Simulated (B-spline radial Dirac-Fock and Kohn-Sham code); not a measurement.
Neutral gadolinium, N5 (4d5/2) edge at 142.6 eV. Computed with a B-spline radial atomic code: first Born approximation, a Dirac–Hartree–Slater potential with a Latter tail, continuum alone (no white lines).

Predict the main features of the following plot. The generalised oscillator strength of one subshell against momentum transfer, at the energies in the key.

At 150 eV above the edge the optical limit (small q) is 3.56 keV⁻¹; the strength rises to 9.01 keV⁻¹ at q ≈ 2.5 bohr⁻¹ and has dropped to half near q ≈ 4.7 bohr⁻¹. At 50 eV above the edge the optical limit is 2.15 keV⁻¹.

The result:

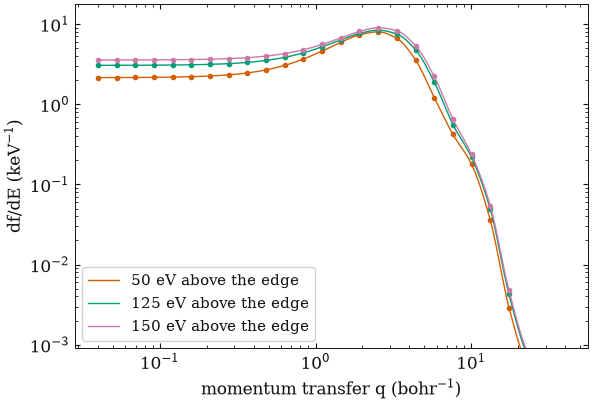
